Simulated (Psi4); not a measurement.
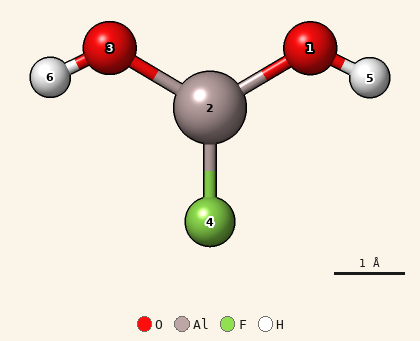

The structure as given in the input (ball-and-stick view, seen on its broad side; atoms are numbered from 1 in the order of the input). Sticks mark near contacts.

Single-point calculation of AlH2O2F

The run: single-point calculation of AlH2O2F. Method and program: HF/def2-TZVP, RHF (Psi4 1.11).

The geometry comes from this level: PBE0-D4/def2-TZVP.

### Input file (input.in)
```
memory 1.6 GB

molecule molecule1 {
  0 1
  O     -0.572600     1.327600    -0.678800
  Al    -0.045500    -0.145500    -0.067500
  O      1.058000    -0.139600     1.199000
  F     -0.598500    -1.564400    -0.695900
  H     -1.198300     1.397500    -1.397100
  H      1.399100    -0.939600     1.594000
  symmetry c1
}

set basis def2-TZVP
set scf_type df
set guess modhuckel

e, wfn = energy("scf", return_wfn=True)
```

Launch command:
```bash
psi4 -n 1 input.in input.out
```

### What the program printed
```
Psi4 1.11 release

   => Loading Basis Set <=

    Name: DEF2-TZVP
    Role: ORBITAL
    Keyword: BASIS

         ---------------------------------------------------------
                                   SCF
                              RHF Reference
                        1 Threads,   1525 MiB Core
         ---------------------------------------------------------

  ==> Geometry <==

    Molecular point group: c1
    Full point group: C1

    Geometry (in Angstrom), charge = 0, multiplicity = 1:

       Center              X                  Y                   Z               Mass
    ------------   -----------------  -----------------  -----------------  -----------------
         O           -0.514690678332     1.504925741828    -0.597244546562    15.994914619570
         AL           0.012409321668     0.031825741828     0.014055453438    26.981538530000
         O            1.115909321668     0.037725741828     1.280555453438    15.994914619570
         F           -0.540590678332    -1.387074258172    -0.614344546562    18.998403162730
         H           -1.140390678332     1.574825741828    -1.315544546562     1.007825032230
         H            1.457009321668    -0.762274258172     1.675555453438     1.007825032230

  Running in c1 symmetry.

  Rotational constants: A =      0.22352  B =      0.21797  C =      0.11036 [cm^-1]
  Rotational constants: A =   6701.10426  B =   6534.46854  C =   3308.36872 [MHz]
  Nuclear repulsion =  161.360137223680454

  Charge       = 0
  Multiplicity = 1
  Electrons    = 40
  Nalpha       = 20
  Nbeta        = 20

  ==> Algorithm <==

  SCF Algorithm Type is DF.
  DIIS enabled.
  MOM disabled.
  Fractional occupation disabled.
  Guess Type is MODHUCKEL.
  Energy threshold   = 1.00e-06
  Density threshold  = 1.00e-06
  Integral threshold = 1.00e-12

  ==> Primary Basis <==

  Basis Set: DEF2-TZVP
    Blend: DEF2-TZVP
    Number of shells: 54
    Number of basis functions: 142
    Number of Cartesian functions: 162
    Spherical Harmonics?: true
    Max angular momentum: 3

   => Loading Basis Set <=

    Name: (DEF2-TZVP AUX)
    Role: JKFIT
    Keyword: DF_BASIS_SCF

  ==> Integral Setup <==

  DFHelper Memory: AOs need 0.063 GiB; user supplied 1.118 GiB.
  SCF_SUBTYPE=INCORE selected. In-core MEM_DF algorithm will be used.
  Using in-core AOs.

  ==> MemDFJK: Density-Fitted J/K Matrices <==

    J tasked:                   Yes
    K tasked:                   Yes
    wK tasked:                   No
    Memory [MiB]:              1144
    Algorithm:                 Core
    Schwarz Cutoff:           1E-12
    Mask sparsity (%):       3.6897
    Fitting Condition:        1E-10

   => Auxiliary Basis Set <=

  Basis Set: (DEF2-TZVP AUX)
    Blend: DEF2-UNIVERSAL-JKFIT
    Number of shells: 125
    Number of basis functions: 395
    Number of Cartesian functions: 474
    Spherical Harmonics?: true
    Max angular momentum: 4

  Minimum eigenvalue in the overlap matrix is 4.6041908064E-03.
  Reciprocal condition number of the overlap matrix is 8.6526101671E-04.
    Using symmetric orthogonalization.

  ==> Pre-Iterations <==

   -------------------------------------------------------
    Irrep   Nso     Nmo     Nalpha   Nbeta   Ndocc  Nsocc
   -------------------------------------------------------
     A        142     142      20      20      20       0
   -------------------------------------------------------
    Total     142     142      20      20      20       0
   -------------------------------------------------------

  ==> Iterations <==

                           Total Energy        Delta E     RMS |[F,P]|

   @DF-RHF iter   1:  -491.68513510255639   -4.91685e+02   1.41421e-02 ADIIS/DIIS
   @DF-RHF iter   2:  -492.53927987608790   -8.54145e-01   1.92899e-03 ADIIS/DIIS
   @DF-RHF iter   3:  -492.56967769030859   -3.03978e-02   6.70036e-04 ADIIS/DIIS
   @DF-RHF iter   4:  -492.57286417958215   -3.18649e-03   2.66663e-04 ADIIS/DIIS
   @DF-RHF iter   5:  -492.57338916157312   -5.24982e-04   4.84763e-05 DIIS
   @DF-RHF iter   6:  -492.57342418327846   -3.50217e-05   1.09613e-05 DIIS
   @DF-RHF iter   7:  -492.57342740480851   -3.22153e-06   3.91975e-06 DIIS
   @DF-RHF iter   8:  -492.57342775663312   -3.51825e-07   1.48784e-06 DIIS
   @DF-RHF iter   9:  -492.57342778955922   -3.29261e-08   4.01479e-07 DIIS
  Energy and wave function converged.

  ==> Post-Iterations <==

    Orbital Energies [Eh]
    ---------------------

    Doubly Occupied:

       1A    -58.488002     2A    -26.258301     3A    -20.548521
       4A    -20.548512     5A     -4.902677     6A     -3.220668
       7A     -3.219079     8A     -3.217931     9A     -1.544454
      10A     -1.321695    11A     -1.312304    12A     -0.718422
      13A     -0.674804    14A     -0.667532    15A     -0.633825
      16A     -0.630072    17A     -0.540779    18A     -0.527594
      19A     -0.521513    20A     -0.503907

    Virtual:

      21A      0.076501    22A      0.112840    23A      0.138303
      24A      0.175528    25A      0.182799    26A      0.246331
      27A      0.299036    28A      0.344673    29A      0.349471
      30A      0.351708    31A      0.388240    32A      0.389726
      33A      0.433548    34A      0.521324    35A      0.537538
      36A      0.655304    37A      0.685189    38A      0.685214
      39A      0.689133    40A      0.700684    41A      0.708259
      42A      0.785499    43A      0.839994    44A      0.855959
      45A      0.875627    46A      0.878319    47A      0.915624
      48A      0.920329    49A      0.929572    50A      0.957572
      51A      0.987886    52A      1.017243    53A      1.022602
      54A      1.022959    55A      1.027102    56A      1.040559
      57A      1.190318    58A      1.289979    59A      1.334172
      60A      1.374076    61A      1.450828    62A      1.596742
      63A      1.657554    64A      1.798604    65A      1.841484
      66A      1.964063    67A      2.084589    68A      2.097927
      69A      2.123865    70A      2.230231    71A      2.240958
      72A      2.243275    73A      2.329552    74A      2.342855
      75A      2.372525    76A      2.476535    77A      2.494480
      78A      2.511071    79A      2.587350    80A      2.615234
      81A      2.707631    82A      2.710289    83A      2.771740
      84A      2.849308    85A      2.967680    86A      3.108970
      87A      3.121314    88A      3.137790    89A      3.162903
      90A      3.255702    91A      3.501919    92A      3.697021
      93A      3.753504    94A      3.832901    95A      3.962417
      96A      4.157999    97A      4.212613    98A      4.240371
      99A      4.491934   100A      5.564888   101A      5.585661
     102A      5.598771   103A      5.600784   104A      5.613274
     105A      5.615233   106A      5.633289   107A      5.649579
     108A      5.863232   109A      5.899102   110A      5.912541
     111A      5.948351   112A      6.732020   113A      6.799489
     114A      6.840329   115A      6.949963   116A      6.973625
     117A      7.042290   118A      7.070951   119A      7.122488
     120A      7.248629   121A      7.291642   122A      7.412583
     123A      7.413683   124A      7.424452   125A      7.426725
     126A      7.432669   127A      7.438726   128A      7.446756
     129A      7.553275   130A      7.571868   131A      8.442543
     132A      8.965107   133A      9.014049   134A      9.153962
     135A      9.297804   136A      9.310993   137A      9.879156
     138A     10.478432   139A     10.500993   140A     44.976429
     141A     45.023838   142A     58.697293

    Final Occupation by Irrep:
              A
    DOCC [    20 ]
    NA   [    20 ]
    NB   [    20 ]

  @DF-RHF Final Energy:  -492.57342778955922

   => Energetics <=

    Nuclear Repulsion Energy =            161.3601372236804536
    One-Electron Energy =               -1007.8656979089830656
    Two-Electron Energy =                 353.9321328957433934
    Total Energy =                       -492.5734277895592186

Computation Completed

Properties will be evaluated at   0.000000,   0.000000,   0.000000 [a0]

Properties computed using the SCF density matrix

 Multipole Moments:

 ------------------------------------------------------------------------------------
     Multipole            Electronic (a.u.)      Nuclear  (a.u.)        Total (a.u.)
 ------------------------------------------------------------------------------------

 L = 1.  Multiply by 2.5417464519 to convert [e a0] to [Debye]
 Dipole X            :         -0.9281562            0.7981690           -0.1299872
 Dipole Y            :         -2.3815376            2.0481412           -0.3333963
 Dipole Z            :         -1.0551353            0.9072918           -0.1478435
 Magnitude           :                                                    0.3871789

 ------------------------------------------------------------------------------------

	total time  =          1 seconds =       0.02 minutes

    Psi4 run time: 0:00:01.44
```

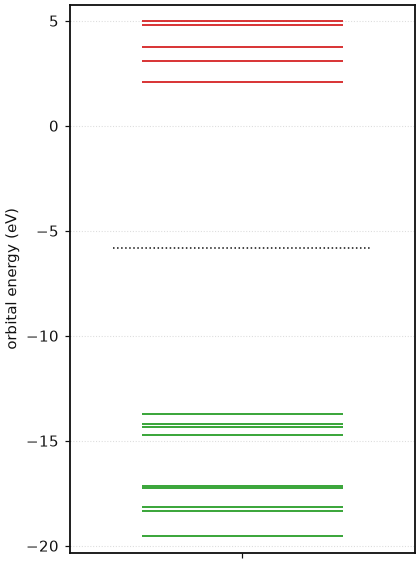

Orbital energies near the frontier; the dotted line parts filled from empty levels, and levels within 0.02 eV of each other stand side by side. Highest filled −13.71 eV, lowest empty 2.08 eV, 15.79 eV apart.

### Results in brief

```csv
quantity,value
outcome,converged
total energy,−492.573428 hartree
basis functions,142
HOMO,−13.71 eV
LUMO,2.08 eV
dipole moment,0.98 D
hardware,"1 thread of Intel Xeon @ 2.60GHz (Ice Lake), 24 GiB of memory available, shared host"
wall time,2.5 s
peak memory,0.26 GiB
```
